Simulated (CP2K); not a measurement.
# CH8BNSi (SMILES BN(C)[SiH3]): GFN2-xTB

What is the energy change on altering one bond length of CH8BNSi at GFN2-xTB? 

The results are computed with CP2K 2026.2.

5 further runs of the same task are left out: 2 that didn't finish, 3 set aside as unsound or not needed.

### 1 The system as given

The species is CH8BNSi (12 atoms), meant as a singlet with charge 0. SMILES: `BN(C)[SiH3]`. The coordinates come from a PBE0-D4/def2-TZVP relaxation.

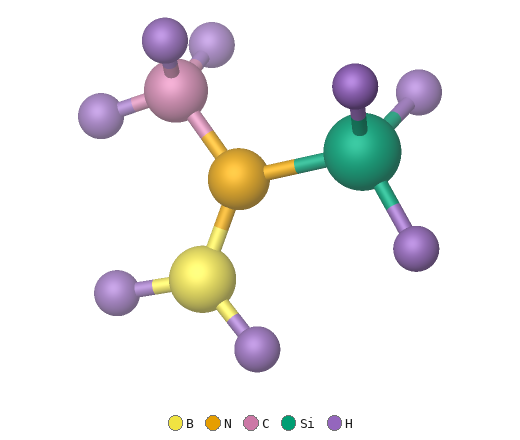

The structure, seen from a chosen angle (boron yellow, nitrogen amber, carbon pink, silicon teal, hydrogen purple).

### 2 The energy at GFN2-xTB

The input, calc.inp:

```
&GLOBAL
  PROJECT calc
  RUN_TYPE ENERGY
  PRINT_LEVEL MEDIUM
&END GLOBAL

&FORCE_EVAL
  METHOD QUICKSTEP
  &DFT
    &QS
      METHOD XTB
      EPS_DEFAULT 1.0E-10
      &XTB
        GFN_TYPE TBLITE
        &TBLITE
          METHOD GFN2
        &END TBLITE
        CHECK_ATOMIC_CHARGES F
      &END XTB
    &END QS
    &POISSON
      PERIODIC NONE
      POISSON_SOLVER ANALYTIC
    &END POISSON
    &SCF
      SCF_GUESS ATOMIC
      EPS_SCF 1.0E-07
      MAX_SCF 150
      ADDED_MOS 2
      &DIAGONALIZATION
        ALGORITHM STANDARD
      &END DIAGONALIZATION
      &MIXING
        METHOD DIRECT_P_MIXING
        ALPHA 0.4
      &END MIXING
      &SMEAR ON
        METHOD FERMI_DIRAC
        ELECTRONIC_TEMPERATURE [K] 300
      &END SMEAR
    &END SCF
    &PRINT
      &MOMENTS
        PERIODIC F
        REFERENCE COM
        MAX_MOMENT 1
      &END MOMENTS
      &MO ON
        ENERGIES T
        OCCUPATION_NUMBERS T
        NDIGITS 6
        &EACH
          QS_SCF 0
        &END EACH
        ADD_LAST NUMERIC
      &END MO
      &HIRSHFELD OFF
      &END HIRSHFELD
    &END PRINT
  &END DFT
  &SUBSYS
    &CELL
      ABC 14.1 13.4 14.5
      PERIODIC NONE
    &END CELL
    &COORD
      B      7.833700     7.907250     8.524550
      N      7.014700     7.209950     7.635350
      C      5.581300     7.064150     7.860950
      Si     7.636800     6.455850     6.183050
      H      9.004900     7.997750     8.293050
      H      7.348700     8.402450     9.503750
      H      5.300500     7.568050     8.785750
      H      5.005900     7.501650     7.038750
      H      5.299800     6.009150     7.941250
      H      7.341500     4.997550     6.219850
      H      9.094100     6.690450     6.095450
      H      6.941700     7.024450     4.996250
    &END COORD
  &END SUBSYS
&END FORCE_EVAL
```

Started as:

```bash
OMP_NUM_THREADS=1 cp2k.psmp calc.inp > calc.out
```

The program printed:

```text
CP2K| version string:                                       CP2K version 2026.2
[...]
 GLOBAL| Method name                                                        CP2K
[...]
 GLOBAL| Run type                                                         ENERGY
[...]
                             - Atoms:                                         12
[...]
                             - Spherical basis functions:                     29
[...]
 Number of electrons:                                                         24
[...]
  *** SCF run converged in    18 steps ***
[...]
  Fermi energy:                                                -0.23308375265106
[...]
 TB_DIPOLE| Moment [Debye]         -0.72859837      -0.93718979      -1.31631677
 TB_DIPOLE| Derivative [a.u.]       0.00000000       0.00000000       0.00000000
[...]
 ENERGY| Total FORCE_EVAL ( QS ) energy [hartree]            -12.155136908463577
[...]
```

Run time: 0.24 s. Hardware: 1 thread of Arm Neoverse V2, shared host.

### 3 The distorted shape

The input, job.inp:

```
&GLOBAL
  PROJECT job
  RUN_TYPE ENERGY
  PRINT_LEVEL MEDIUM
&END GLOBAL

&FORCE_EVAL
  METHOD Quickstep
  &DFT
    &QS
      METHOD XTB
      EPS_DEFAULT 1.0E-10
      &XTB
        GFN_TYPE TBLITE
        &TBLITE
          METHOD GFN2
        &END TBLITE
        CHECK_ATOMIC_CHARGES F
      &END XTB
    &END QS
    &POISSON
      PERIODIC NONE
      POISSON_SOLVER ANALYTIC
    &END POISSON
    &SCF
      SCF_GUESS ATOMIC
      EPS_SCF 1.0E-07
      MAX_SCF 150
      ADDED_MOS 2
      &DIAGONALIZATION
        ALGORITHM STANDARD
      &END DIAGONALIZATION
      &MIXING
        METHOD DIRECT_P_MIXING
        ALPHA 0.4
      &END MIXING
      &SMEAR ON
        METHOD FERMI_DIRAC
        ELECTRONIC_TEMPERATURE [K] 300
      &END SMEAR
    &END SCF
    &PRINT
      &MOMENTS
        PERIODIC F
        REFERENCE COM
        MAX_MOMENT 1
      &END MOMENTS
      &MO ON
        ENERGIES T
        OCCUPATION_NUMBERS T
        NDIGITS 6
        &EACH
          QS_SCF 0
        &END EACH
        ADD_LAST NUMERIC
      &END MO
      &HIRSHFELD OFF
      &END HIRSHFELD
    &END PRINT
  &END DFT
  ! structure
  &SUBSYS
    ! box in angstrom
    &CELL
      ABC 14.4 13.4 14.5
      PERIODIC NONE
    &END CELL
    &COORD
      B      8.127538     7.907250     8.524550
      N      7.308538     7.209950     7.635350
      C      5.875138     7.064150     7.860950
      Si     7.930639     6.455850     6.183050
      H      9.298738     7.997750     8.293050
      H      7.642539     8.402450     9.503750
      H      5.594338     7.568050     8.785750
      H      5.012062     7.720383     6.627683
      H      5.593639     6.009150     7.941250
      H      7.635339     4.997550     6.219850
      H      9.387938     6.690450     6.095450
      H      7.235539     7.024450     4.996250
    &END COORD
  &END SUBSYS
&END FORCE_EVAL
```

Started as:

```bash
OMP_NUM_THREADS=1 cp2k.psmp -i job.inp > job.out 2>&1
```

The program printed:

```text
CP2K| version string:                                       CP2K version 2026.2
[...]
 GLOBAL| Method name                                                        CP2K
[...]
 GLOBAL| Run type                                                         ENERGY
[...]
                             - Atoms:                                         12
[...]
                             - Spherical basis functions:                     29
[...]
 Number of electrons:                                                         24
[...]
  *** SCF run converged in    17 steps ***
[...]
  Fermi energy:                                                -0.25881980091805
[...]
 TB_DIPOLE| Moment [Debye]          0.14572590      -1.23228484      -0.86603032
 TB_DIPOLE| Derivative [a.u.]       0.00000000       0.00000000       0.00000000
[...]
 ENERGY| Total FORCE_EVAL ( QS ) energy [hartree]            -12.090489165447503
[...]
```

Run time: 0.22 s. Hardware: 1 thread of Arm Neoverse V2, shared host.

### 4 Outcome

At GFN2-xTB:

```
                                                         quantity          value
                                        first shape: total energy   -12.15514 Eh
           first shape: dipole moment (from atomic charges alone)         1.77 D
                                         first shape: HOMO energy      -10.68 eV
                                         first shape: LUMO energy       -5.45 eV
                                       first shape: HOMO–LUMO gap        5.23 eV
                                   first shape: dispersion energy  -18.29 kJ/mol
                                    distorted shape: total energy   -12.09049 Eh
       distorted shape: dipole moment (from atomic charges alone)         1.51 D
                                     distorted shape: HOMO energy      -10.75 eV
                                     distorted shape: LUMO energy       -6.15 eV
                                   distorted shape: HOMO–LUMO gap        4.60 eV
                               distorted shape: dispersion energy  -20.20 kJ/mol
energy change with the C3–H8 bond stretched from 1.095 to 1.642 Å       1.759 eV
```

In words: With the C3–H8 bond stretched from 1.095 to 1.642 Å the energy rises by 1.76 eV (41 kcal/mol). The first shape isn't relaxed at this level, so the change isn't measured from a minimum. The dipole (first shape) comes from point charges on the atoms alone, without atomic dipoles, so it is partial. The dipole (distorted shape) comes from point charges on the atoms alone, without atomic dipoles, so it is partial.
